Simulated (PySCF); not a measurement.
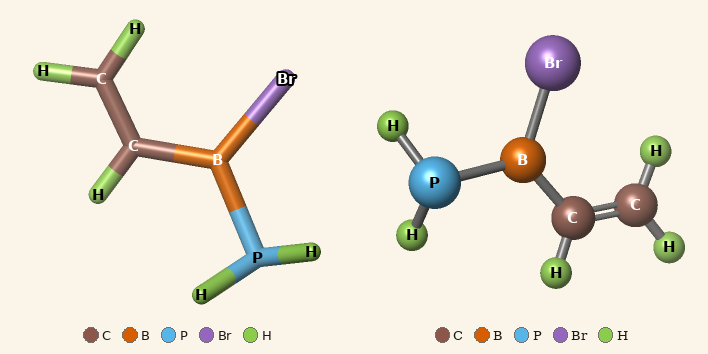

Both panels show the same species.

The computed structure is the end point of a PBE0-D3(BJ)/def2-SVP optimisation. No frequency run is at hand to confirm it as a minimum.

Question: Which formula does it have?

Answer: C2H5BBrP, 10 atoms: 2 carbon, 5 hydrogen, 1 boron, 1 bromine and 1 phosphorus.

Question: What is its SMILES?

Answer: C=CB(P)Br

Question: How many bonds of each kind are drawn?

Answer: 3 C–H, 2 P–H, 1 C–C, 1 C–B, 1 B–P, 1 B–Br.

Question: What is the point group of this geometry?

Answer: C1.

Question: Does it have rings?

Answer: It has no ring.

The PBE0-D3(BJ)/def2-SVP geometry optimisation behind this (10 atoms in its input) took 33 s of wall time on one thread (processor not recorded).
